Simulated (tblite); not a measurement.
Geometry relaxation, with input and output: C4H8BFO2

System: C4H8BFO2.
Method: GFN2-xTB geometry optimisation, gas phase (tblite 0.8.0).

It belongs to a series of runs on one base structure; here: constitutional isomer.

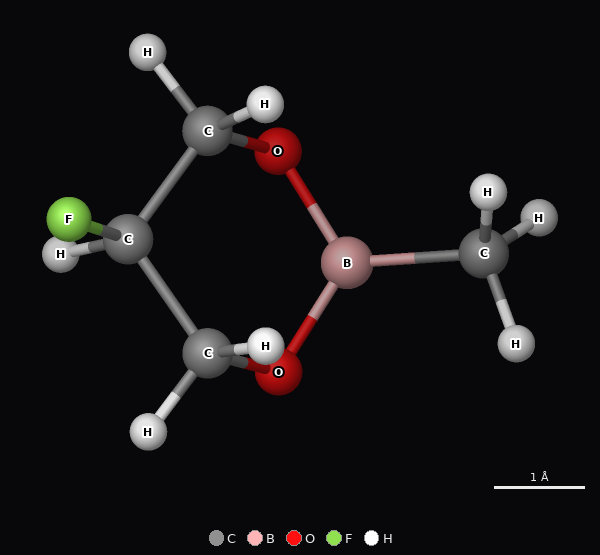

**Figure 1.** The structure as given in the input (ball-and-stick view, seen at a tilt). Bond lengths as drawn: B–C 1.61 Å, B–O 1.46 to 1.48 Å, C–C 1.54 to 1.56 Å, C–F 1.38 Å, C–H 1.10 to 1.13 Å and C–O 1.41 to 1.42 Å.

**Key numbers**

- outcome: converged
- total energy: −730.1216 eV
- hardware: 1 CPU thread, shared host
- peak memory: 0.18 GiB

**The input**
```
{"job": {"kind": "relax", "xc": "GFN2-xTB", "basis": "xTB"}, "charge": 0, "multiplicity": 1}
C      2.309700    -0.328200    -0.317200
B      0.995100     0.573600    -0.505200
O      0.039500     0.255000    -1.557500
C     -1.019800    -0.487100    -0.986200
C     -1.663900     0.237700     0.229500
F     -2.605400    -0.579500     0.824500
C     -0.559900     0.622200     1.235200
O      0.493500     1.365000     0.641500
H      2.439300    -0.980100    -1.203400
H      2.191600    -0.958600     0.593800
H      3.184900     0.330200    -0.208000
H     -1.804800    -0.662000    -1.747000
H     -0.661000    -1.502300    -0.659400
H     -2.161900     1.162200    -0.140500
H     -1.021300     1.253300     2.036200
H     -0.163100    -0.292500     1.752400
```

The first line tells a small driver script what to run in tblite; the rest is the geometry in Å.

Launched with:
```bash
OMP_NUM_THREADS=1 python <driver script> task.json out
```

**What the program printed**
```
step      E/eV     max force
  0    -728.57589    2.294
  1    -728.77693    1.435
  2    -728.90701    0.817
  3    -728.93734    0.514
  4    -728.97926    0.499
  5    -729.00528    0.546
  6    -729.07627    0.628
  7    -729.12610    0.638
  8    -729.18439    0.624
  9    -729.24281    0.665
 10    -729.29972    0.701
 11    -729.34739    0.712
 12    -729.39639    0.866
 13    -729.44680    0.815
 14    -729.51320    0.652
 15    -729.59211    0.785
 16    -729.67339    0.872
 17    -729.75518    0.918
 18    -729.82449    0.848
 19    -729.86060    0.543
 20    -729.87719    0.530
 21    -729.89949    0.373
 22    -729.92423    0.314
 23    -729.94979    0.271
 24    -729.96839    0.436
 25    -729.97942    0.283
 26    -729.98702    0.260
 27    -729.99838    0.220
 28    -730.00682    0.236
 29    -730.01367    0.234
 30    -730.01822    0.182
 31    -730.02196    0.130
 32    -730.02470    0.114
 33    -730.02653    0.119
 34    -730.02815    0.124
 35    -730.03039    0.160
 36    -730.03407    0.203
 37    -730.03973    0.205
 38    -730.04613    0.174
 39    -730.05303    0.217
 40    -730.06116    0.269
 41    -730.07162    0.303
 42    -730.08268    0.289
 43    -730.09194    0.215
 44    -730.09353    0.449
 45    -730.09943    0.164
 46    -730.10217    0.122
 47    -730.10870    0.165
 48    -730.11184    0.145
 49    -730.11522    0.120
 50    -730.11766    0.094
 51    -730.11949    0.089
 52    -730.12044    0.084
 53    -730.12099    0.050
 54    -730.12125    0.045
 55    -730.12141    0.030
 56    -730.12151    0.020
 57    -730.12156    0.012
 58    -730.12158    0.011
 59    -730.12160    0.014
 60    -730.12163    0.013
 61    -730.12164    0.007
```

**Trajectory as extended XYZ (Å, eV, eV/Å), 14 of the 62 frames kept, from step=0 to step=61**
```
16
Properties=species:S:1:pos:R:3:forces:R:3 step=0 energy=-728.57589
C     2.3097   -0.3282   -0.3172   -0.0750   0.5030  -0.5640
B     0.9951    0.5736   -0.5052   -1.3260  -0.0820   0.6030
O     0.0395    0.2550   -1.5575    0.8350  -0.0570   1.7500
C    -1.0198   -0.4871   -0.9862   -0.6570  -0.4510   0.0830
C    -1.6639    0.2377    0.2295    0.5930   0.2640  -0.5820
F    -2.6054   -0.5795    0.8245    0.2930   0.2910  -0.1730
C    -0.5599    0.6222    1.2352   -0.4650   0.3660   0.9260
O     0.4935    1.3650    0.6415    0.1900  -1.8190  -1.3840
H     2.4393   -0.9801   -1.2034    0.1090   0.3600   0.6560
H     2.1916   -0.9586    0.5938    0.1710   0.6010  -0.6930
H     3.1849    0.3302   -0.2080   -0.1760  -0.5940   0.1080
H    -1.8048   -0.6620   -1.7470    0.3870   0.2020   0.0770
H    -0.6610   -1.5023   -0.6594   -0.1160   0.6670  -0.1140
H    -2.1619    1.1622   -0.1405    0.0440  -0.4710   0.2870
H    -1.0213    1.2533    2.0362    0.3800  -0.2200  -0.4800
H    -0.1631   -0.2925    1.7524   -0.1880   0.4380  -0.5010
16
Properties=species:S:1:pos:R:3:forces:R:3 step=5 energy=-729.00528
C     2.3094   -0.2669   -0.3582    0.5220  -0.1310  -0.0910
B     0.9643    0.5192   -0.4660   -0.2380   0.3080  -0.0340
O     0.0658    0.1884   -1.4683    0.3910  -0.0700  -0.0170
C    -1.0483   -0.4892   -0.9690   -0.1590  -0.2630  -0.0490
C    -1.6578    0.2464    0.2208   -0.1310   0.0840  -0.1150
F    -2.5917   -0.5595    0.8158   -0.2740  -0.1400   0.1510
C    -0.5913    0.6242    1.2390   -0.0300   0.0570   0.3970
O     0.5049    1.2421    0.6295    0.3670  -0.1090  -0.1350
H     2.4556   -0.9518   -1.1826    0.1210   0.0780  -0.2490
H     2.1966   -0.8889    0.5302   -0.0420   0.0240   0.1190
H     3.2082    0.3023   -0.1977    0.2640   0.2060  -0.0390
H    -1.7806   -0.6305   -1.7677   -0.0210   0.1070  -0.0390
H    -0.6825   -1.4768   -0.6519   -0.3220  -0.1510   0.1400
H    -2.1687    1.1450   -0.1268   -0.1670   0.1690  -0.0500
H    -0.9976    1.2823    2.0166    0.0240   0.0390  -0.1370
H    -0.1937   -0.2772    1.7248   -0.3040  -0.2070   0.1470
16
Properties=species:S:1:pos:R:3:forces:R:3 step=9 energy=-729.24281
C     2.4447   -0.1915   -0.4267   -0.2210   0.0290   0.1470
B     1.0067    0.4765   -0.4537    0.3440  -0.0830  -0.0980
O     0.1419   -0.0024   -1.3946   -0.2230  -0.0470   0.1590
C    -1.0975   -0.5180   -0.9558    0.1650   0.2360   0.1710
C    -1.7181    0.2728    0.2186    0.2070  -0.0120   0.0410
F    -2.6543   -0.5523    0.8398    0.2080   0.4140  -0.2580
C    -0.6274    0.6144    1.2653   -0.0070  -0.1940  -0.4200
O     0.5833    1.0689    0.7012   -0.3420   0.0630   0.0660
H     2.5425   -0.8787   -1.2651    0.3400   0.2500   0.1000
H     2.2067   -0.7798    0.4687    0.5770  -0.3120  -0.1080
H     3.3577    0.3526   -0.2081   -0.1860   0.0210  -0.2640
H    -1.7628   -0.5459   -1.8247   -0.0390  -0.1290   0.1820
H    -0.8528   -1.5265   -0.5847   -0.4880  -0.0440  -0.1430
H    -2.2419    1.1791   -0.1270    0.0500  -0.2470   0.0820
H    -0.9690    1.3749    1.9706   -0.0690  -0.1580   0.0550
H    -0.3673   -0.3348    1.7648   -0.3170   0.2150   0.2890
16
Properties=species:S:1:pos:R:3:forces:R:3 step=14 energy=-729.51320
C     2.5397   -0.1243   -0.4631    0.1520  -0.3440   0.0490
B     1.0477    0.3857   -0.4142   -0.2720  -0.3090   0.3090
O     0.1826   -0.1945   -1.2981    0.0090  -0.0150   0.1630
C    -1.1290   -0.5241   -0.9223   -0.1200  -0.3660  -0.3020
C    -1.7253    0.3056    0.2045   -0.1120  -0.0070  -0.0380
F    -2.6946   -0.4605    0.8094   -0.3690  -0.3070   0.1910
C    -0.6704    0.5913    1.2540    0.1450   0.2700   0.5760
O     0.5990    0.9302    0.7638    0.0420  -0.1740  -0.1670
H     2.7364   -0.7381   -1.3278   -0.1070  -0.0750  -0.3400
H     2.4439   -0.8056    0.3844    0.4070  -0.1970   0.0530
H     3.4366    0.4467   -0.2948   -0.1650   0.5920   0.1150
H    -1.7558   -0.4931   -1.8121   -0.1110   0.1910  -0.2210
H    -1.1580   -1.5704   -0.5728    0.2430   0.0280  -0.0120
H    -2.2761    1.1785   -0.1267    0.1680   0.4920  -0.2900
H    -0.9713    1.3966    1.9235   -0.1850   0.2430   0.0320
H    -0.6128   -0.3149    1.8808    0.2740  -0.0210  -0.1180
16
Properties=species:S:1:pos:R:3:forces:R:3 step=19 energy=-729.86060
C     2.6190   -0.1628   -0.4653   -0.0450   0.1850  -0.1060
B     1.0450    0.1387   -0.2807    0.0370   0.1140  -0.1080
O     0.1674   -0.3729   -1.1887    0.4130  -0.1880  -0.1470
C    -1.1932   -0.5608   -0.9273   -0.0340   0.2590   0.2890
C    -1.7566    0.3259    0.2011   -0.0250   0.0340   0.0310
F    -2.7851   -0.4019    0.7904   -0.0170   0.3870  -0.1250
C    -0.7175    0.6156    1.3056   -0.1750  -0.2060  -0.3380
O     0.5865    0.8007    0.8236    0.3390   0.0190   0.1740
H     2.8525   -0.6136   -1.4291   -0.2250   0.0770   0.0360
H     2.8620   -0.9115    0.2897    0.0780   0.1200   0.0080
H     3.3194    0.6729   -0.3384   -0.4970  -0.1840   0.1160
H    -1.7642   -0.4059   -1.8488    0.1060   0.0470  -0.0290
H    -1.3267   -1.5953   -0.6093   -0.0770  -0.2850   0.0280
H    -2.1892    1.2594   -0.1965    0.0160  -0.2370   0.1280
H    -1.0272    1.4812    1.9046    0.1720   0.0100  -0.1650
H    -0.6997   -0.2607    1.9576   -0.0660  -0.1530   0.2090
16
Properties=species:S:1:pos:R:3:forces:R:3 step=23 energy=-729.94979
C     2.6137   -0.1622   -0.4737   -0.0350   0.0610   0.0270
B     1.0514    0.0903   -0.2575   -0.0650  -0.0880   0.0400
O     0.1862   -0.4536   -1.1583    0.0870   0.0580   0.1620
C    -1.1922   -0.5714   -0.9102    0.0200   0.0340  -0.1540
C    -1.7498    0.3288    0.1988    0.0600   0.0170  -0.0630
F    -2.8221   -0.3288    0.7717   -0.0810  -0.0090   0.0400
C    -0.7218    0.5942    1.3008    0.1780   0.1080   0.0750
O     0.6080    0.7446    0.8612    0.0320  -0.1750  -0.1800
H     2.8426   -0.5668   -1.4514   -0.1280   0.0260  -0.1400
H     2.9660   -0.8936    0.2502   -0.1110  -0.0180   0.0800
H     3.2271    0.7156   -0.3254   -0.0250   0.2160   0.0230
H    -1.7280   -0.3770   -1.8467    0.0800  -0.0030  -0.0270
H    -1.3786   -1.6067   -0.6217   -0.0990  -0.2390   0.0820
H    -2.1701    1.2559   -0.1987    0.1120   0.1410  -0.0960
H    -1.0007    1.4927    1.8600    0.0700   0.0500  -0.0050
H    -0.7392   -0.2532    1.9896   -0.0940  -0.1790   0.1360
16
Properties=species:S:1:pos:R:3:forces:R:3 step=28 energy=-730.00682
C     2.6226   -0.1357   -0.4866   -0.1330  -0.0390  -0.0310
B     1.0609   -0.0416   -0.2004   -0.1290   0.1410  -0.0100
O     0.1894   -0.5864   -1.0812    0.1000  -0.1400  -0.1610
C    -1.2014   -0.6068   -0.8988   -0.0380  -0.0100   0.0680
C    -1.7372    0.3407    0.1898    0.0520   0.0050  -0.0010
F    -2.8642   -0.2399    0.7494    0.0570   0.0300  -0.0310
C    -0.7160    0.5725    1.3189   -0.1270  -0.0480  -0.0160
O     0.6245    0.6135    0.9072    0.0810   0.0350   0.1720
H     2.8172   -0.4686   -1.5010    0.0130   0.0780   0.0000
H     3.0921   -0.8494    0.1828   -0.0140  -0.0450   0.0620
H     3.1117    0.8161   -0.3169    0.0270   0.0540  -0.0560
H    -1.6512   -0.3403   -1.8609   -0.0540  -0.1160  -0.0350
H    -1.4907   -1.6345   -0.6339   -0.0440   0.0780  -0.0170
H    -2.0942    1.2893   -0.2340    0.1800  -0.0430  -0.0250
H    -0.9402    1.5268    1.8087    0.0530  -0.0710   0.1010
H    -0.8310   -0.2468    2.0454   -0.0220   0.0890  -0.0210
16
Properties=species:S:1:pos:R:3:forces:R:3 step=33 energy=-730.02653
C     2.6045   -0.1200   -0.4896    0.0010   0.0430  -0.0300
B     1.0471   -0.0474   -0.1959    0.0380  -0.0650   0.0140
O     0.1948   -0.6295   -1.0755   -0.0390   0.0560   0.0270
C    -1.1988   -0.6235   -0.8991   -0.0030  -0.0020   0.0160
C    -1.7134    0.3429    0.1827    0.0150   0.0230  -0.0060
F    -2.8583   -0.2071    0.7325   -0.0390   0.0870  -0.0720
C    -0.7155    0.5627    1.3302    0.0270  -0.0230   0.0050
O     0.6306    0.5759    0.9361   -0.0070   0.0030  -0.0250
H     2.7968   -0.4278   -1.5112    0.0330  -0.0380  -0.0040
H     3.0842   -0.8330    0.1775   -0.0110   0.0300  -0.0490
H     3.0806    0.8411   -0.3257    0.0260   0.0100   0.0230
H    -1.6395   -0.3673   -1.8700   -0.0460  -0.0120   0.0280
H    -1.5273   -1.6350   -0.6330    0.0440  -0.0620   0.0540
H    -2.0199    1.2979   -0.2574    0.0270   0.0290  -0.0240
H    -0.9100    1.5197    1.8255   -0.0760  -0.0040   0.0150
H    -0.8634   -0.2405    2.0616    0.0090  -0.0760   0.0300
16
Properties=species:S:1:pos:R:3:forces:R:3 step=38 energy=-730.04613
C     2.5887   -0.0964   -0.5076    0.0900  -0.0500   0.0200
B     1.0406   -0.0698   -0.1831   -0.0820   0.0980  -0.0180
O     0.1869   -0.6415   -1.0688    0.0780   0.0160  -0.0740
C    -1.2021   -0.6504   -0.8862   -0.0310  -0.0380   0.0990
C    -1.6809    0.3588    0.1696   -0.1520   0.0040   0.0010
F    -2.8915   -0.0936    0.6574   -0.0640   0.0710   0.0590
C    -0.7137    0.5355    1.3555   -0.1540  -0.0550  -0.0470
O     0.6335    0.5465    0.9622   -0.0350  -0.0290  -0.0390
H     2.7940   -0.4054   -1.5271   -0.0460   0.1000  -0.0190
H     3.0895   -0.8053    0.1424    0.0730  -0.0390   0.0970
H     3.0378    0.8738   -0.3223    0.0470  -0.0070  -0.0630
H    -1.6744   -0.4196   -1.8525    0.0820  -0.0390   0.0820
H    -1.5158   -1.6629   -0.5930    0.0240   0.0700   0.0940
H    -1.8920    1.3266   -0.3033    0.0770   0.0180   0.0350
H    -0.9366    1.4878    1.8609    0.1080  -0.1210  -0.0620
H    -0.8715   -0.2753    2.0845   -0.0160   0.0000  -0.1660
16
Properties=species:S:1:pos:R:3:forces:R:3 step=42 energy=-730.08268
C     2.5801   -0.0640   -0.5267   -0.1050   0.0600   0.0980
B     1.0254   -0.0439   -0.1941    0.1010  -0.0790  -0.0620
O     0.1798   -0.6204   -1.0886   -0.2390  -0.0370   0.1410
C    -1.2069   -0.6931   -0.8370    0.0540   0.0710  -0.1450
C    -1.6647    0.3874    0.1480    0.0920  -0.0200  -0.0130
F    -2.9548    0.1177    0.5450    0.0070   0.0480   0.0290
C    -0.7428    0.4713    1.3680    0.1660   0.0900  -0.0300
O     0.6137    0.5141    0.9778   -0.1360  -0.0740  -0.0140
H     2.7828   -0.3569   -1.5509   -0.0450   0.0160   0.0170
H     3.0736   -0.7730    0.1307    0.0800  -0.0240  -0.0010
H     3.0273    0.9057   -0.3410    0.0720   0.0370  -0.0180
H    -1.7217   -0.5374   -1.7899   -0.0160  -0.0450  -0.1060
H    -1.4740   -1.6953   -0.4766    0.1010   0.0820   0.1640
H    -1.6742    1.3659   -0.3580   -0.0640  -0.1000   0.0470
H    -0.9586    1.3902    1.9155    0.0150   0.1730   0.0870
H    -0.8926   -0.3592    2.0666   -0.0830  -0.1970  -0.1940
16
Properties=species:S:1:pos:R:3:forces:R:3 step=47 energy=-730.10870
C     2.5707   -0.0427   -0.5245    0.1530  -0.0610   0.0030
B     1.0209   -0.0547   -0.1941   -0.0120   0.0530   0.0260
O     0.1659   -0.6246   -1.0856    0.0240   0.0060   0.0310
C    -1.2150   -0.6992   -0.8236    0.0600  -0.0410  -0.0540
C    -1.6546    0.4061    0.1392   -0.0050   0.0070  -0.0930
F    -2.9632    0.2000    0.5130    0.0150  -0.0160   0.0620
C    -0.7452    0.4544    1.3691   -0.0350   0.0260  -0.0230
O     0.6077    0.4893    0.9841   -0.0080  -0.0450   0.0320
H     2.7671   -0.3318   -1.5509   -0.0310  -0.0030  -0.0330
H     3.0820   -0.7572    0.1184    0.0090   0.0400  -0.0200
H     3.0355    0.9240   -0.3489   -0.0970  -0.0240   0.0270
H    -1.7343   -0.5917   -1.7841   -0.0220  -0.0420   0.0650
H    -1.4497   -1.6865   -0.4032   -0.0270   0.0630   0.0440
H    -1.6188    1.3731   -0.3748   -0.0270   0.0780  -0.0380
H    -0.9509    1.3674    1.9403    0.0120  -0.0600   0.0550
H    -0.9256   -0.4169    2.0141   -0.0090   0.0190  -0.0820
16
Properties=species:S:1:pos:R:3:forces:R:3 step=52 energy=-730.12044
C     2.5723   -0.0343   -0.5273   -0.0800  -0.0070  -0.0240
B     1.0235   -0.0761   -0.1776    0.0050  -0.0280  -0.0110
O     0.1662   -0.6405   -1.0735    0.0050   0.0060  -0.0130
C    -1.2149   -0.7101   -0.8092    0.0040   0.0360   0.0470
C    -1.6400    0.4341    0.1145    0.0240   0.0220   0.0420
F    -2.9580    0.2894    0.4804   -0.0370  -0.0530  -0.0040
C    -0.7541    0.4373    1.3626    0.0280  -0.0120  -0.0090
O     0.6068    0.4504    1.0065    0.0280   0.0060  -0.0100
H     2.7462   -0.2998   -1.5640    0.0180   0.0030  -0.0180
H     3.1223   -0.7359    0.0925    0.0240   0.0050   0.0190
H     2.9892    0.9511   -0.3457    0.0170  -0.0070   0.0100
H    -1.7470   -0.6515   -1.7646    0.0210   0.0030  -0.0070
H    -1.4507   -1.6715   -0.3354   -0.0100   0.0040   0.0210
H    -1.5587    1.3948   -0.4070    0.0100   0.0310  -0.0410
H    -0.9437    1.3273    1.9718   -0.0350  -0.0100   0.0010
H    -0.9672   -0.4556    1.9644   -0.0220   0.0010  -0.0030
16
Properties=species:S:1:pos:R:3:forces:R:3 step=56 energy=-730.12151
C     2.5721   -0.0374   -0.5286    0.0200   0.0010  -0.0020
B     1.0252   -0.0791   -0.1779   -0.0080   0.0090   0.0000
O     0.1665   -0.6396   -1.0739    0.0010  -0.0040   0.0040
C    -1.2141   -0.7053   -0.8074    0.0020  -0.0100  -0.0110
C    -1.6410    0.4371    0.1161   -0.0030  -0.0020  -0.0130
F    -2.9573    0.2743    0.4859   -0.0030  -0.0040  -0.0060
C    -0.7520    0.4399    1.3607   -0.0050   0.0030   0.0090
O     0.6091    0.4520    1.0052   -0.0030   0.0010  -0.0040
H     2.7503   -0.3018   -1.5654    0.0020  -0.0010   0.0010
H     3.1260   -0.7354    0.0934   -0.0050  -0.0090  -0.0020
H     2.9930    0.9465   -0.3445   -0.0140  -0.0020  -0.0050
H    -1.7438   -0.6478   -1.7645    0.0090   0.0060   0.0050
H    -1.4537   -1.6662   -0.3330    0.0040   0.0140   0.0110
H    -1.5700    1.3979   -0.4089   -0.0050   0.0080   0.0030
H    -0.9474    1.3276    1.9716    0.0060  -0.0010   0.0020
H    -0.9705   -0.4536    1.9598    0.0040  -0.0070   0.0060
16
Properties=species:S:1:pos:R:3:forces:R:3 step=61 energy=-730.12164
C     2.5732   -0.0391   -0.5285   -0.0050   0.0000   0.0000
B     1.0255   -0.0769   -0.1790    0.0010  -0.0020   0.0000
O     0.1674   -0.6382   -1.0747    0.0010  -0.0030   0.0000
C    -1.2128   -0.7040   -0.8081   -0.0010   0.0060   0.0040
C    -1.6423    0.4372    0.1158   -0.0020   0.0040   0.0050
F    -2.9578    0.2681    0.4862   -0.0030  -0.0010  -0.0060
C    -0.7525    0.4407    1.3603    0.0020   0.0010  -0.0020
O     0.6084    0.4553    1.0033    0.0020   0.0000   0.0000
H     2.7521   -0.3045   -1.5648   -0.0010   0.0000  -0.0020
H     3.1243   -0.7384    0.0943   -0.0010  -0.0010   0.0020
H     2.9934    0.9448   -0.3450    0.0040   0.0030   0.0000
H    -1.7425   -0.6460   -1.7648    0.0020  -0.0060  -0.0020
H    -1.4517   -1.6632   -0.3305   -0.0010  -0.0010  -0.0030
H    -1.5763    1.3996   -0.4074    0.0000  -0.0010   0.0050
H    -0.9478    1.3277    1.9722    0.0000  -0.0020   0.0020
H    -0.9682   -0.4541    1.9591    0.0020   0.0040  -0.0020
```

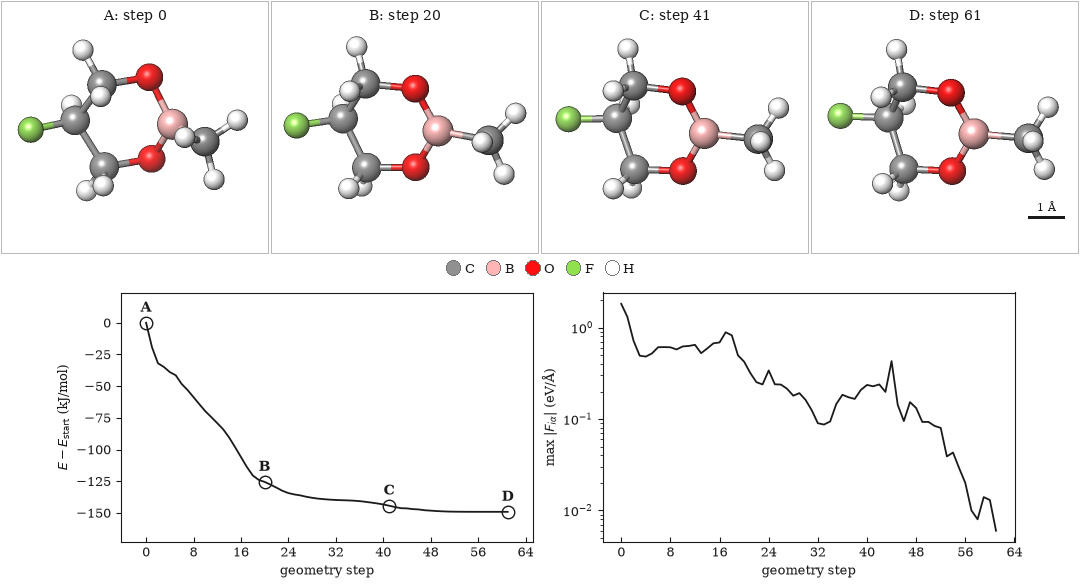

**Figure 2.** Frames of the relaxation (ball-and-stick view, seen at a tilt) above the curves, on which the letters mark them (steps are counted from 0).

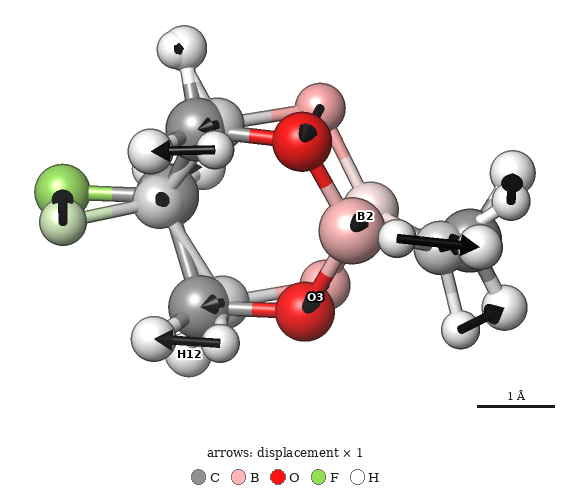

**Figure 3.** Start (faint) and end (solid) with the displacements as black arrows, at true length (ball-and-stick view, seen at a tilt). The two geometries are laid on each other by the best rigid fit. After 61 geometry steps the energy has fallen by 149.1 kJ/mol. The largest force component goes from 1.8 to 0.006 eV/Å. The atom that moves furthest after the best rigid fit is H10 (1.09 Å). Largest moves by element: H 1.09 Å, O 1.02 Å, F 0.96 Å, B 0.72 Å, C 0.45 Å. Among the contacts that change: B2–O8 1.481 → 1.362 Å, B2–O3 1.457 → 1.361 Å, C1–H10 1.114 → 1.087 Å, C4–H13 1.125 → 1.098 Å. Among the angles that change: B2–O8–C7 107.2° → 120.8°, B2–O3–C4 108.3° → 120.8°, O3–B2–O8 117.0° → 122.6°. (Atoms are counted from 1 in the order of the input.)

Timing: the GFN2-xTB geometry optimisation behind this (16 atoms in its input) needed 0.36 s (wall time) on one thread of Arm Neoverse V1. The machine was shared, so the time is rough.
